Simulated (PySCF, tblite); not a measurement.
# C₆H₁₅BO₂: geometry, infrared bands and NMR shifts

Wanted: the infrared bands and NMR shifts of C₆H₁₅BO₂ (`[BH3-][O+]1COCC[C@H]1CC`), by calculation.

The runs use tblite 0.8.0 and PySCF 2.14.0, with density-fitted response routines of our own; the level of theory stands in each step. All values are computed, except where a source is named. Atoms count from 0, in the outputs and in this text.

## 1. The starting structure

24 atoms, charge 0, multiplicity 1; geometry from: force field or distance geometry start.

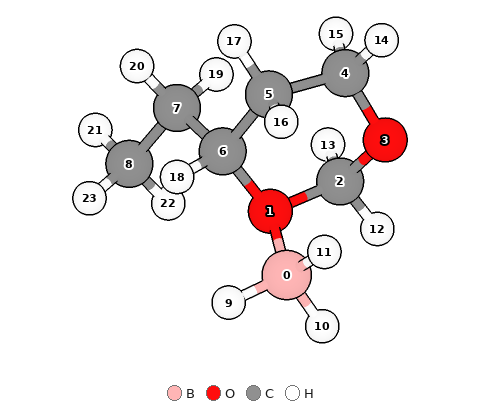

As it starts; boron pink, oxygen red, carbon grey, hydrogen white, atoms numbered.

## 2. Optimising the geometry with GFN2-xTB

Job settings and geometry (Å):

```
{"job": {"kind": "relax", "xc": "GFN2-xTB", "basis": "xTB"}, "charge": 0, "multiplicity": 1}
B     -1.094000    -1.969900    -0.388100
O     -0.322200    -0.894900     0.319800
C     -1.153700    -0.169000     1.226400
O     -2.123600     0.630100     0.532400
C     -1.464300     1.640800    -0.165000
C     -0.548000     1.037400    -1.229400
C      0.374100    -0.031000    -0.594900
C      1.610700     0.618800     0.088800
C      2.545900    -0.436100     0.686400
H     -0.384800    -2.617900    -1.075600
H     -1.590800    -2.721400     0.399700
H     -1.976100    -1.504800    -1.057400
H     -1.707200    -0.857400     1.918100
H     -0.549200     0.456300     1.913800
H     -2.229500     2.276800    -0.679600
H     -0.902400     2.315700     0.526300
H     -1.164800     0.570500    -2.014500
H      0.054500     1.833900    -1.711900
H      0.801400    -0.619800    -1.433100
H      1.303100     1.324800     0.887400
H      2.171400     1.201900    -0.668700
H      3.436500     0.071600     1.107600
H      2.038100    -0.978400     1.515400
H      2.863400    -1.158200    -0.096300
```

Run with:

```
$ OMP_NUM_THREADS=1 python probes_run.py task.json out
```

The driver reads the jobs from task.json and runs them one after another.

**Question.** This job is followed by: GFN2-xTB harmonic vibrations, gas phase; GIAO PBE0/pcSseg-1 NMR shielding, non-relativistic, gas phase. Predict these results of the whole session: strongest single infrared mode (GFN2-xTB); zero-point energy (GFN2-xTB); 13C shifts against TMS (PBE0/pcSseg-1); 1H shifts against TMS (PBE0/pcSseg-1, means over atoms taken as alike); 11B shifts against BF3·OEt2 (PBE0/pcSseg-1); 17O shifts against H2O (PBE0/pcSseg-1).

As calculated:

| quantity | value |
| --- | --- |
| strongest single infrared mode (GFN2-xTB) | 2488 cm⁻¹, 264 km/mol |
| zero-point energy (GFN2-xTB) | 129.5 kcal/mol |
| 13C shifts against TMS (PBE0/pcSseg-1) | 92.5, 82.9, 64.9, 28.6, 26.6, 12.1 ppm |
| 1H shifts against TMS (PBE0/pcSseg-1, means over atoms taken as alike) | 5.22, 5.13, 4.38, 4.08, 3.89, 3.41, 3.30, 2.31, 1.17, 1.10, 0.83 ppm |
| 11B shifts against BF3·OEt2 (PBE0/pcSseg-1) | 2.6 ppm |
| 17O shifts against H2O (PBE0/pcSseg-1) | 67.4, 53.1 ppm |

**Reading.** Relaxing lowered the energy by 0.497 eV in 50 steps; the close pair that moved most is B0–O1, from 1.501 to 1.672 Å. All 66 modes are real, so the xTB geometry is a minimum. The strongest single mode, at 2488 cm⁻¹, moves mainly H11 and H9. Unscaled tight-binding wavenumbers are off by several per cent, some by more. Its intensities can rank the bands wrongly. At PBE0/pcSseg-1: The largest span, 127 ppm, is at O3, where the paramagnetic term is -127 ppm.

Wall-clock, with 24 atoms in the input: PBE0/pcSseg-1 NMR shielding in PySCF, 92 s, on one thread of Arm Neoverse N1. Time covers all that its run computed. The hosts were shared with other jobs, which can slow a run.
